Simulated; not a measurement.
## Electronic structure of C3H9ClSi···HF···NH3 in real space

Input

```
crystal:
  periodic: [false, false, false]
  atoms:
    - {symbol: Si, position_ang: [-0.745136, 0.741286, 0.356399]}
    - {symbol: Cl, position_ang: [1.126861, 1.660955, 0.055848]}
    - {symbol: C, position_ang: [-1.286478, 0.052087, -1.280187]}
    - {symbol: C, position_ang: [-1.865316, 2.103605, 0.955808]}
    - {symbol: C, position_ang: [-0.505475, -0.586192, 1.631963]}
    - {symbol: H, position_ang: [1.701718, -2.042358, -0.899874]}
    - {symbol: F, position_ang: [0.883842, -2.569348, -0.804719]}
    - {symbol: H, position_ang: [2.633686, -0.163368, -0.728690]}
    - {symbol: N, position_ang: [2.953290, -1.085931, -1.012051]}
    - {symbol: H, position_ang: [-0.638285, -0.777030, -1.572784]}
    - {symbol: H, position_ang: [-1.274929, 0.816598, -2.059900]}
    - {symbol: H, position_ang: [-2.306800, -0.334889, -1.197262]}
    - {symbol: H, position_ang: [-2.869704, 1.710390, 1.139150]}
    - {symbol: H, position_ang: [-1.494215, 2.535964, 1.887606]}
    - {symbol: H, position_ang: [-1.943018, 2.902949, 0.215615]}
    - {symbol: H, position_ang: [0.110131, -1.392143, 1.226188]}
    - {symbol: H, position_ang: [-1.475504, -1.012485, 1.905860]}
    - {symbol: H, position_ang: [-0.039501, -0.191832, 2.537441]}
    - {symbol: H, position_ang: [3.716357, -1.353433, -0.402567]}
    - {symbol: H, position_ang: [3.318374, -1.014825, -1.953844]}
basis:
  gaussian: {orbitals: def2-TZVPP}
hamiltonian: {xc: pbe0, dispersion: d4}
output: {orbitals: {seedname: orbitals}}
```

Run with:

```sh
dft run in.yaml --threads 4 --pin off --events-out ev --progress --plain --max-ram 66560MiB --backend cuda --devices 0, --max-vram 37GiB
```

The reactant side of a reaction path; geometry: PBE0-D4/def2-TZVP.

Method: RKS PBE0-D4/def2-TZVPP.

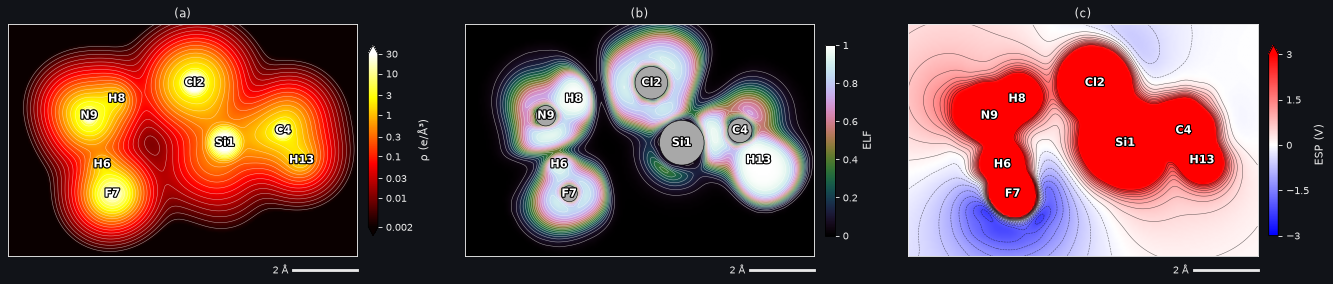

Figure 1. (a) electron density; (b) ELF; (c) molecular electrostatic potential on the plane of atoms Si1, C4 and H13. Grey discs cover the atomic cores in the ELF map.

> Describe what can be read from this map.

- Atoms in the plane: Si, Cl, C, H, F and N.
- N9···H6 (1.58 Å): the density falls to about 0.49 e/Å³ on the way; the ELF peaks at about 0.95 between the atoms (a closed-shell contact with the geometry of a hydrogen bond).
- C–Si (1.86 Å): ρ is about 0.99 e/Å³ halfway; the ELF peaks at about 0.95 between the atoms: localised, covalent bonding.
- Si–Cl (2.11 Å): ρ at the midpoint is about 0.82 e/Å³; the ELF peaks at about 0.90 between the atoms, as expected for a shared but strongly polarised pair.
- F–H (0.98 Å): ρ is about 4.2 e/Å³ halfway; the ELF climbs to about 0.95 towards the hydrogen, as it does in any bond to H: a covalent bond by its length.
- N–H (1.02 Å): ρ is about 2.9 e/Å³ halfway; the ELF climbs to about 1 towards the hydrogen (an ordinary covalent bond to hydrogen).
- The ELF also peaks beside F7 and Cl2, away from the bonds: lone-pair regions.
- Outside the dense part of the complex the potential is most negative (−2.2 V) near F7.

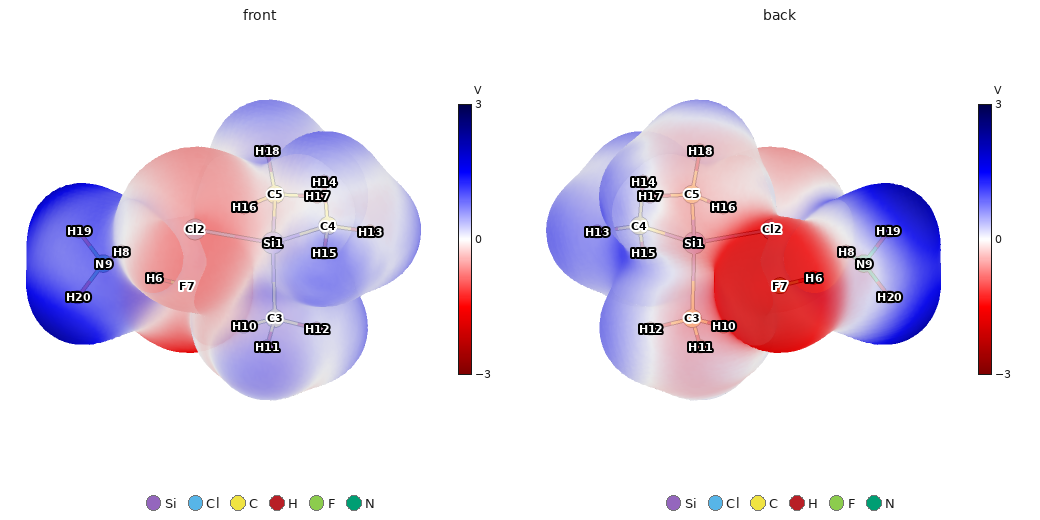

Figure 2. The molecular electrostatic potential painted on the density surface at 0.002 e/bohr³, seen from the front and from behind; red is negative and blue positive.

> Describe the electrostatic potential map.

The most negative region (about −1.9 V, or −44 kcal/mol for a unit charge) lies over F7, the most positive (about +2.1 V, or +48 kcal/mol for a unit charge) over H19 and H20.

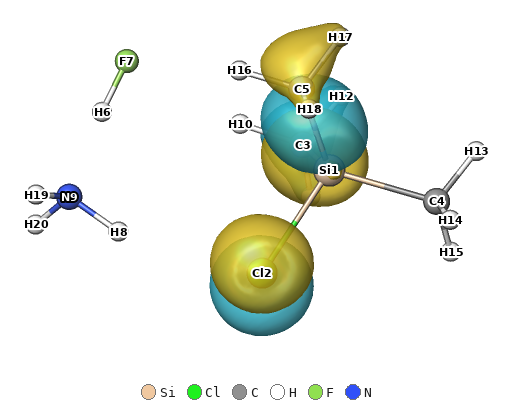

Figure 3. The HOMO at ±0.15 Å⁻³ᐟ² (yellow and cyan are the two phases), seen from one side.

> Where does this orbital lie, and at what energy?

By Hirshfeld shares it lies mainly on Cl2 (about 35 %), C3 (about 20 %), C5 (about 20 %) and Si1 (about 15 %). Its energy is −8.33 eV.

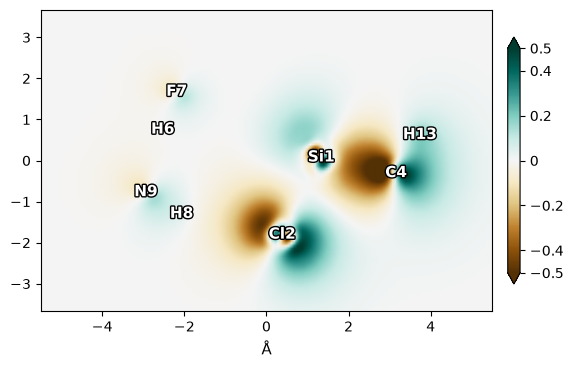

Figure 4. The HOMO−1 on the plane of atoms Cl2, Si1 and C4 (values in Å⁻³ᐟ²; the overall sign is arbitrary).

> Where does this orbital lie, and at what energy?

Its weight (Hirshfeld) is mainly on Cl2 (about 30 %), C4 (about 25 %), Si1 (about 15 %), C3 (about 5 %) and C5 (about 5 %). Its energy is −8.37 eV.

Timing: the PBE0-D4/def2-TZVPP run behind this (20 atoms in its input) took 11 s on one NVIDIA H100 GPU, with 4 threads of AMD EPYC 7R13. The host and GPU were shared with other jobs. The program was a development build.
